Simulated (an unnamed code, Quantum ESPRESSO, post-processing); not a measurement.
# honeycomb GeSe, 1 layer: capacitance across a vacuum gap, part 3 of 5

How does the Fermi level of honeycomb GeSe, 1 layer move as charge is added against a counter-electrode?

Quantum ESPRESSO 7.5; plane-wave DFT, PBE, GBRV ultrasoft pseudopotentials; geometry by the unnamed code with PAW datasets.

So far. Step 3 (Self-consistent run: charge -0.035 e): Gauss's law asks for a slope of 180.95 q/A = -0.543 eV/Å in the gap; the run gives -0.539. Step 4 (SCF with pw.x: charge -0.0175 e): The electrode's potential over the Fermi level goes from 1.456 to 2.420 eV, the far face's from 3.843 to 3.862 eV.

### Step 5. SCF with pw.x

Input file q2.in:

```
&control
  prefix = 'q2'
  outdir = './out'
  pseudo_dir = './pseudo'
  calculation = 'scf'
  tprnfor = .true.
/
&system
  ibrav = 0
  nat = 2
  ntyp = 2
  ecutwfc = 40
  ecutrho = 200
  occupations = 'smearing'
  smearing = 'fd'
  degauss = 0.004
  assume_isolated = 'esm'
  esm_bc = 'bc3'
  tot_charge = 0.0
/
&electrons
  conv_thr = 1e-08
  mixing_beta = 0.4
  electron_maxstep = 120
  mixing_mode = 'local-TF'
  startingpot = 'file'
/
ATOMIC_SPECIES
  Se  78.9710  se_pbe_v1.uspp.F.UPF
  Ge  72.6300  ge_pbe_v1.4.uspp.F.UPF
CELL_PARAMETERS angstrom
  3.67022841342728 0.00000000000000 -0.00000000000000
  -1.83511420671364 3.17851104371948 -0.00000000000000
  -0.00000000000000 -0.00000000000000 17.45000000000000
ATOMIC_POSITIONS crystal
  Se  0.666666666667 0.333333333333 0.130586906437
  Ge  0.333333333333 0.666666666667 0.213252635110
K_POINTS automatic
  30 30 1 0 0 0
```

The run is started by

```sh
> cp -r out/q1.save out/q2.save
> OMP_NUM_THREADS=1 mpirun -n 4 pw.x -nk 4 -in q2.in > q2.out
```

The log of the run:

```text
[banner, memory and clock lines left out]
Program PWSCF v.7.5 starts
[...]
Message from routine setup:
[...]
number of electrons       =        20.00
     number of Kohn-Sham states=           14
     kinetic-energy cutoff     =      40.0000  Ry
     charge density cutoff     =     200.0000  Ry
[...]
number of k points=    91  Fermi-Dirac smearing, width (Ry)=  0.0040
[...]
Dense  grid:    65633 G-vectors     FFT dimensions: (  32,  32, 150)
[...]
The initial density is read from file :
[...]
negative rho (up, down):  2.231E-04 0.000E+00
     Starting wfcs are   13 randomized atomic wfcs +    1 random wfcs
[...]
negative rho (up, down):  1.675E-04 0.000E+00
[...]
estimated scf accuracy    <       0.00374614 Ry
[...]
negative rho (up, down):  1.389E-04 0.000E+00
[...]
estimated scf accuracy    <       0.00176023 Ry
[...]
negative rho (up, down):  6.385E-05 0.000E+00
[...]
estimated scf accuracy    <       0.00016697 Ry
[...]
negative rho (up, down):  6.317E-05 0.000E+00
[...]
estimated scf accuracy    <       0.00009788 Ry
[...]
negative rho (up, down):  4.466E-05 0.000E+00
[...]
estimated scf accuracy    <       0.00006434 Ry
[...]
negative rho (up, down):  2.939E-05 0.000E+00
[...]
estimated scf accuracy    <       0.00001279 Ry
[...]
negative rho (up, down):  3.530E-05 0.000E+00
[...]
estimated scf accuracy    <       0.00000912 Ry
[...]
negative rho (up, down):  1.119E-04 0.000E+00
[...]
estimated scf accuracy    <       0.00000485 Ry
[...]
negative rho (up, down):  1.140E-04 0.000E+00
[...]
estimated scf accuracy    <       0.00000195 Ry
[...]
negative rho (up, down):  2.044E-04 0.000E+00
[...]
estimated scf accuracy    <       0.00000071 Ry
[...]
negative rho (up, down):  2.049E-04 0.000E+00
[...]
estimated scf accuracy    <       0.00000077 Ry
[...]
negative rho (up, down):  2.166E-04 0.000E+00
[...]
estimated scf accuracy    <       0.00000089 Ry
[...]
negative rho (up, down):  2.232E-04 0.000E+00
[...]
estimated scf accuracy    <       0.00000024 Ry
[...]
negative rho (up, down):  2.214E-04 0.000E+00
[...]
estimated scf accuracy    <       0.00000007 Ry
[...]
negative rho (up, down):  2.276E-04 0.000E+00
[...]
estimated scf accuracy    <       0.00000002 Ry
[...]
negative rho (up, down):  2.302E-04 0.000E+00
[...]
the Fermi energy is    -4.3939 ev
!    total energy              =    -257.28016136 Ry
     estimated scf accuracy    <          1.4E-09 Ry
     smearing contrib. (-TS)   =      -0.00000000 Ry
     internal energy E=F+TS    =    -257.28016136 Ry
[...]
one-electron contribution =   -2404.58722407 Ry
     hartree contribution      =    1209.35174153 Ry
     xc contribution           =     -87.87490741 Ry
     ewald contribution        =    1025.83022859 Ry
     convergence has been achieved in  16 iterations
     negative rho (up, down):  2.302E-04 0.000E+00
[...]
Total force =     0.000709     Total SCF correction =     0.000082
[...]
```

This step gave:

* Fermi energy: -4.394 eV
* vacuum line at the lower end of the cell, over the Fermi level: 4.870 eV
* slope of the potential above: 0.001193 eV/Å
* vacuum line at the upper end of the cell, over the Fermi level: 4.394 eV

The run needed 16 iterations to bring the estimated error under 1e-08 Ry.

The electrode's potential over the Fermi level goes from 2.420 to 4.394 eV, the far face's from 3.862 to 4.870 eV. The neutral sheet has a gap, in which the smearing places the Fermi level.

### Step 6. SCF with pw.x: charge 0.0175 e

q3.in is the input of step 5 with these lines changed:

```diff
@@ -1,3 +1,3 @@
 &control
-  prefix = 'q2'
+  prefix = 'q3'
   outdir = './out'
@@ -18,3 +18,3 @@
   esm_bc = 'bc3'
-  tot_charge = 0.0
+  tot_charge = 0.0175
 /
```

The run is started by

```sh
> cp -r out/q2.save out/q3.save
> OMP_NUM_THREADS=1 mpirun -n 4 pw.x -nk 4 -in q3.in > q3.out
```

The log of the run:

```text
[banner, memory and clock lines left out]
Program PWSCF v.7.5 starts
[...]
Message from routine setup:
[...]
number of electrons       =        19.98
     number of Kohn-Sham states=           14
     kinetic-energy cutoff     =      40.0000  Ry
     charge density cutoff     =     200.0000  Ry
[...]
number of k points=    91  Fermi-Dirac smearing, width (Ry)=  0.0040
[...]
Dense  grid:    65633 G-vectors     FFT dimensions: (  32,  32, 150)
[...]
The initial density is read from file :
[...]
negative rho (up, down):  2.300E-04 0.000E+00
     Starting wfcs are   13 randomized atomic wfcs +    1 random wfcs
[...]
negative rho (up, down):  1.614E-04 0.000E+00
[...]
estimated scf accuracy    <       0.00352678 Ry
[...]
negative rho (up, down):  1.203E-04 0.000E+00
[...]
estimated scf accuracy    <       0.00167645 Ry
[...]
negative rho (up, down):  6.193E-05 0.000E+00
[...]
estimated scf accuracy    <       0.00016552 Ry
[...]
negative rho (up, down):  6.122E-05 0.000E+00
[...]
estimated scf accuracy    <       0.00008106 Ry
[...]
negative rho (up, down):  4.129E-05 0.000E+00
[...]
estimated scf accuracy    <       0.00003919 Ry
[...]
negative rho (up, down):  3.565E-05 0.000E+00
[...]
estimated scf accuracy    <       0.00002939 Ry
[...]
negative rho (up, down):  7.291E-05 0.000E+00
[...]
estimated scf accuracy    <       0.00000795 Ry
[...]
negative rho (up, down):  8.913E-05 0.000E+00
[...]
estimated scf accuracy    <       0.00000202 Ry
[...]
negative rho (up, down):  1.363E-04 0.000E+00
[...]
estimated scf accuracy    <       0.00000119 Ry
[...]
negative rho (up, down):  2.206E-04 0.000E+00
[...]
estimated scf accuracy    <       0.00000114 Ry
[...]
negative rho (up, down):  2.229E-04 0.000E+00
[...]
estimated scf accuracy    <       0.00000002 Ry
[...]
negative rho (up, down):  2.210E-04 0.000E+00
[...]
estimated scf accuracy    <       0.00000015 Ry
[...]
negative rho (up, down):  2.285E-04 0.000E+00
[...]
estimated scf accuracy    <       0.00000006 Ry
[...]
negative rho (up, down):  2.323E-04 0.000E+00
[...]
estimated scf accuracy    <       0.00000001 Ry
[...]
negative rho (up, down):  2.361E-04 0.000E+00
[...]
the Fermi energy is    -6.3813 ev
!    total energy              =    -257.27259100 Ry
     estimated scf accuracy    <          4.7E-09 Ry
     smearing contrib. (-TS)   =      -0.00032218 Ry
     internal energy E=F+TS    =    -257.27226882 Ry
[...]
one-electron contribution =   -2403.15209507 Ry
     hartree contribution      =    1207.91695515 Ry
     xc contribution           =     -87.86735750 Ry
     ewald contribution        =    1025.83022859 Ry
     convergence has been achieved in  15 iterations
     negative rho (up, down):  2.361E-04 0.000E+00
[...]
Total force =     0.000958     Total SCF correction =     0.000243
[...]
```

Numbers from this step:

| Item | Value |
| --- | --- |
| Fermi energy | -6.381 eV |
| vacuum line at the lower end of the cell, over the Fermi level | 5.873 eV |
| slope of the potential above | 0.2717 eV/Å |
| vacuum line at the upper end of the cell, over the Fermi level | 6.381 eV |

The electrode's potential over the Fermi level goes from 4.394 to 6.381 eV, the far face's from 4.870 to 5.873 eV. The neutral sheet has a gap, in which the smearing places the Fermi level.

### Step 7. Self-consistent run: charge 0.035 e

q4.in is the input of step 6 with these lines changed:

```diff
@@ -1,3 +1,3 @@
 &control
-  prefix = 'q3'
+  prefix = 'q4'
   outdir = './out'
@@ -18,3 +18,3 @@
   esm_bc = 'bc3'
-  tot_charge = 0.0175
+  tot_charge = 0.035
 /
```

The run is started by

```sh
> cp -r out/q3.save out/q4.save
> OMP_NUM_THREADS=1 mpirun -n 4 pw.x -nk 4 -in q4.in > q4.out
```

The log of the run:

```text
[banner, memory and clock lines left out]
Program PWSCF v.7.5 starts
[...]
Message from routine setup:
[...]
number of electrons       =        19.96
     number of Kohn-Sham states=           14
     kinetic-energy cutoff     =      40.0000  Ry
     charge density cutoff     =     200.0000  Ry
[...]
number of k points=    91  Fermi-Dirac smearing, width (Ry)=  0.0040
[...]
Dense  grid:    65633 G-vectors     FFT dimensions: (  32,  32, 150)
[...]
The initial density is read from file :
[...]
negative rho (up, down):  2.359E-04 0.000E+00
     Starting wfcs are   13 randomized atomic wfcs +    1 random wfcs
[...]
negative rho (up, down):  1.678E-04 0.000E+00
[...]
estimated scf accuracy    <       0.00339534 Ry
[...]
negative rho (up, down):  1.354E-04 0.000E+00
[...]
estimated scf accuracy    <       0.00161007 Ry
[...]
negative rho (up, down):  8.070E-05 0.000E+00
[...]
estimated scf accuracy    <       0.00015170 Ry
[...]
negative rho (up, down):  7.415E-05 0.000E+00
[...]
estimated scf accuracy    <       0.00005514 Ry
[...]
negative rho (up, down):  4.235E-05 0.000E+00
[...]
estimated scf accuracy    <       0.00002492 Ry
[...]
negative rho (up, down):  3.776E-05 0.000E+00
[...]
estimated scf accuracy    <       0.00003735 Ry
[...]
negative rho (up, down):  6.601E-05 0.000E+00
[...]
estimated scf accuracy    <       0.00001015 Ry
[...]
negative rho (up, down):  9.743E-05 0.000E+00
[...]
estimated scf accuracy    <       0.00000285 Ry
[...]
negative rho (up, down):  1.276E-04 0.000E+00
[...]
estimated scf accuracy    <       0.00000093 Ry
[...]
negative rho (up, down):  2.147E-04 0.000E+00
[...]
estimated scf accuracy    <       0.00000079 Ry
[...]
negative rho (up, down):  2.384E-04 0.000E+00
[...]
estimated scf accuracy    <       0.00000005 Ry
[...]
negative rho (up, down):  2.346E-04 0.000E+00
[...]
estimated scf accuracy    <       0.00000007 Ry
[...]
negative rho (up, down):  2.376E-04 0.000E+00
[...]
estimated scf accuracy    <       0.00000005 Ry
[...]
negative rho (up, down):  2.395E-04 0.000E+00
[...]
estimated scf accuracy    <       0.00000002 Ry
[...]
negative rho (up, down):  2.417E-04 0.000E+00
[...]
the Fermi energy is    -7.3896 ev
!    total energy              =    -257.26370164 Ry
     estimated scf accuracy    <          6.1E-09 Ry
     smearing contrib. (-TS)   =      -0.00054387 Ry
     internal energy E=F+TS    =    -257.26315777 Ry
[...]
one-electron contribution =   -2401.69619400 Ry
     hartree contribution      =    1206.46246866 Ry
     xc contribution           =     -87.85966101 Ry
     ewald contribution        =    1025.83022859 Ry
     convergence has been achieved in  15 iterations
     negative rho (up, down):  2.417E-04 0.000E+00
[...]
Total force =     0.000952     Total SCF correction =     0.000094
[...]
```

Read from the output:

```
Fermi energy                                                   : -7.390 eV
vacuum line at the lower end of the cell, over the Fermi level : 5.881 eV
slope of the potential above                                   : 0.5424 eV/Å
vacuum line at the upper end of the cell, over the Fermi level : 7.389 eV
```

The electrode's potential over the Fermi level goes from 6.381 to 7.389 eV, the far face's from 5.873 to 5.881 eV.

### Step 8. SCF with pw.x: charge 0.07 e

q5.in is the input of step 7 with these lines changed:

```diff
@@ -1,3 +1,3 @@
 &control
-  prefix = 'q4'
+  prefix = 'q5'
   outdir = './out'
@@ -18,3 +18,3 @@
   esm_bc = 'bc3'
-  tot_charge = 0.035
+  tot_charge = 0.07
 /
```

The run is started by

```sh
> cp -r out/q4.save out/q5.save
> OMP_NUM_THREADS=1 mpirun -n 4 pw.x -nk 4 -in q5.in > q5.out
```

The log of the run:

```text
[banner, memory and clock lines left out]
Program PWSCF v.7.5 starts
[...]
Message from routine setup:
[...]
number of electrons       =        19.93
     number of Kohn-Sham states=           14
     kinetic-energy cutoff     =      40.0000  Ry
     charge density cutoff     =     200.0000  Ry
[...]
number of k points=    91  Fermi-Dirac smearing, width (Ry)=  0.0040
[...]
Dense  grid:    65633 G-vectors     FFT dimensions: (  32,  32, 150)
[...]
The initial density is read from file :
[...]
negative rho (up, down):  2.413E-04 0.000E+00
     Starting wfcs are   13 randomized atomic wfcs +    1 random wfcs
[...]
negative rho (up, down):  1.613E-04 0.000E+00
[...]
estimated scf accuracy    <       0.01284658 Ry
[...]
negative rho (up, down):  1.837E-04 0.000E+00
[...]
estimated scf accuracy    <       0.00611146 Ry
[...]
negative rho (up, down):  5.772E-05 0.000E+00
[...]
estimated scf accuracy    <       0.00058158 Ry
[...]
negative rho (up, down):  5.283E-05 0.000E+00
[...]
estimated scf accuracy    <       0.00034434 Ry
[...]
negative rho (up, down):  1.745E-05 0.000E+00
[...]
estimated scf accuracy    <       0.00012383 Ry
[...]
negative rho (up, down):  9.805E-06 0.000E+00
[...]
estimated scf accuracy    <       0.00022707 Ry
[...]
negative rho (up, down):  4.124E-05 0.000E+00
[...]
estimated scf accuracy    <       0.00008497 Ry
[...]
negative rho (up, down):  3.944E-05 0.000E+00
[...]
estimated scf accuracy    <       0.00000942 Ry
[...]
negative rho (up, down):  3.819E-05 0.000E+00
[...]
estimated scf accuracy    <       0.00000929 Ry
[...]
negative rho (up, down):  2.200E-04 0.000E+00
[...]
estimated scf accuracy    <       0.00000723 Ry
[...]
negative rho (up, down):  2.136E-04 0.000E+00
[...]
estimated scf accuracy    <       0.00000407 Ry
[...]
negative rho (up, down):  2.191E-04 0.000E+00
[...]
estimated scf accuracy    <       0.00000213 Ry
[...]
negative rho (up, down):  2.338E-04 0.000E+00
[...]
estimated scf accuracy    <       0.00000114 Ry
[...]
negative rho (up, down):  2.442E-04 0.000E+00
[...]
estimated scf accuracy    <       0.00000004 Ry
[...]
negative rho (up, down):  2.413E-04 0.000E+00
[...]
estimated scf accuracy    <       0.00000003 Ry
[...]
negative rho (up, down):  2.441E-04 0.000E+00
[...]
estimated scf accuracy    <       0.00000002 Ry
[...]
negative rho (up, down):  2.515E-04 0.000E+00
[...]
the Fermi energy is    -9.4020 ev
!    total energy              =    -257.24207281 Ry
     estimated scf accuracy    <          4.8E-09 Ry
     smearing contrib. (-TS)   =      -0.00088028 Ry
     internal energy E=F+TS    =    -257.24119253 Ry
[...]
one-electron contribution =   -2398.73303769 Ry
     hartree contribution      =    1203.50521226 Ry
     xc contribution           =     -87.84359569 Ry
     ewald contribution        =    1025.83022859 Ry
     convergence has been achieved in  17 iterations
     negative rho (up, down):  2.515E-04 0.000E+00
[...]
Total force =     0.001572     Total SCF correction =     0.000308
[...]
```

Numbers from this step:

| Item | Value |
| --- | --- |
| Fermi energy | -9.402 eV |
| vacuum line at the lower end of the cell, over the Fermi level | 5.858 eV |
| slope of the potential above | 1.084 eV/Å |
| vacuum line at the upper end of the cell, over the Fermi level | 9.401 eV |

The electrode's potential over the Fermi level goes from 7.389 to 9.401 eV, the far face's from 5.881 to 5.858 eV.

Gauss's law asks for a slope of 180.95 q/A = 1.086 eV/Å in the gap; the run gives 1.084.

Each curve counts from the Fermi level of its own run.

The runs together. The potential energy by z:

```
z (Å)  potential at -0.035 e (eV)  potential at -0.0175 e (eV)  potential at 0 e (eV)  potential at 0.0175 e (eV)  potential at 0.035 e (eV)  potential at 0.07 e (eV)
   -8                        3.84                         3.86                   4.87                        5.87                       5.88                      5.86
   -6                        3.84                         3.86                   4.87                        5.87                       5.88                      5.86
   -4                        3.84                         3.86                   4.87                        5.87                       5.88                      5.86
   -2                        3.84                         3.86                   4.87                        5.87                       5.88                      5.86
    0                        3.78                         3.80                   4.81                        5.82                       5.82                      5.80
    2                       -10.8                        -10.7                  -9.73                       -8.71                      -8.70                     -8.70
    4                       -7.40                        -7.39                  -6.38                       -5.36                      -5.34                     -5.34
    6                        2.79                         3.04                   4.30                        5.56                       5.84                      6.39
    8                        1.85                         2.62                   4.39                        6.18                       6.99                      8.61
```

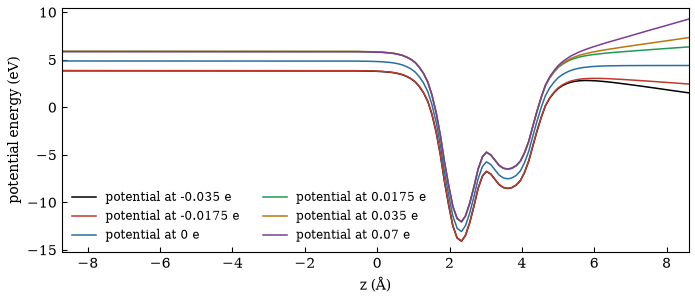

Potential energy against z.

### Step 9. Potential against charge, and the capacitance

The electrode's potential less the Fermi level by charge of the slab:

```
charge of the slab (1e13 e/cm²)  electrode's potential less the Fermi level (eV)
                          -3.00                                             1.46
                          -1.50                                             2.42
                           0.00                                             4.39
                           1.50                                             6.38
                           3.00                                             7.39
                           6.00                                             9.40
```

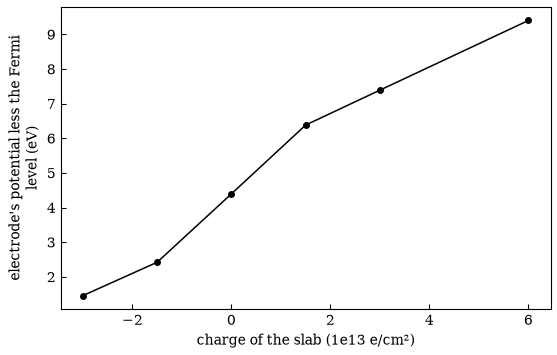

Electrode's potential less the Fermi level, plotted against charge of the slab.

Slopes between neighbouring charges; a slope that includes zero charge spans the gap. The differential capacitance by charge of the slab:

```
charge of the slab (1e13 e/cm²)  differential capacitance (μF/cm²)
                          -2.25                               2.49
                          -0.75                               1.22
                           0.75                               1.21
                           2.25                               2.38
                           4.50                               2.39
```

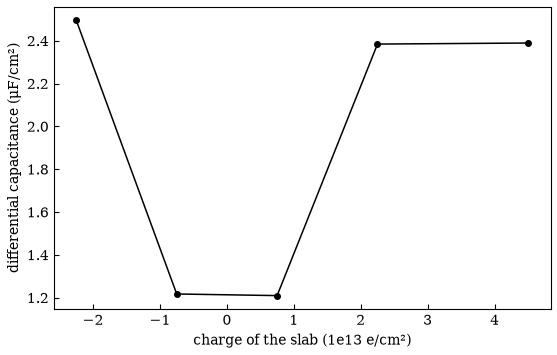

Differential capacitance, plotted against charge of the slab.

(Continued in part 4 of 5.)

[Logs are printed without paths, hosts, clocks, repeated set-up lines and the standing remarks that a program may print on its own settings, such as how far it seeks lower states.]

[Hosts, paths, dates, database ids (printed as entryN), source tags and the programs' standing remarks are cut or masked in the printed files.]

[Maps of the electrostatic potential energy from the unnamed code leave out the sawtooth potential of an applied field or a dipole correction, so their vacuum need not be flat; planar profiles and work functions include it.]
